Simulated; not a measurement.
# The MXene Hf₃N₂Cl₂ as photoemission might map it

The MXene sheet Hf₃N₂Cl₂, relaxed in the plane (a = 3.244 Å in the plane). On the left, the states along lines of the zone; on the right, cuts at fixed wave vector, each scaled to its own maximum. Computed with PBEsol (a plane-wave cutoff of 420 eV and 12 × 12 × 1 k-points). Zero is the Fermi level.

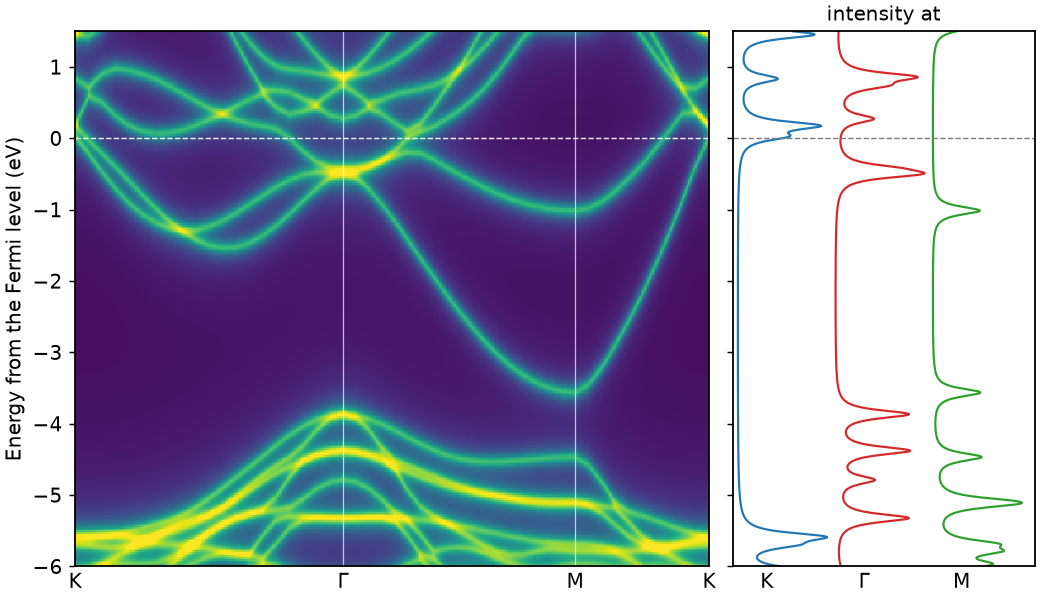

Bands cross the Fermi level on this path, so the sheet is a metal in this calculation. Read downwards, the filled peaks at Γ begin at −0.49 and −3.87 eV.

For this picture levels are drawn 140 meV wide (full width at half height), and joined by number between the computed points, so a crossing can look like a narrow gap; bright means much weight. Intensities here are pure spectral weight; light polarisation and matrix elements would change them. Photoemission itself sees only the part below zero. The run has no spin–orbit coupling, which matters for Hf.

Measured cost: 12 s on 4 threads of Arm Neoverse V1, shared host (SCF, states at listed k-points and DOS, PBEsol, Hf3N2Cl2, 7 atoms, k-mesh 12×12×1, cutoff 420 eV).
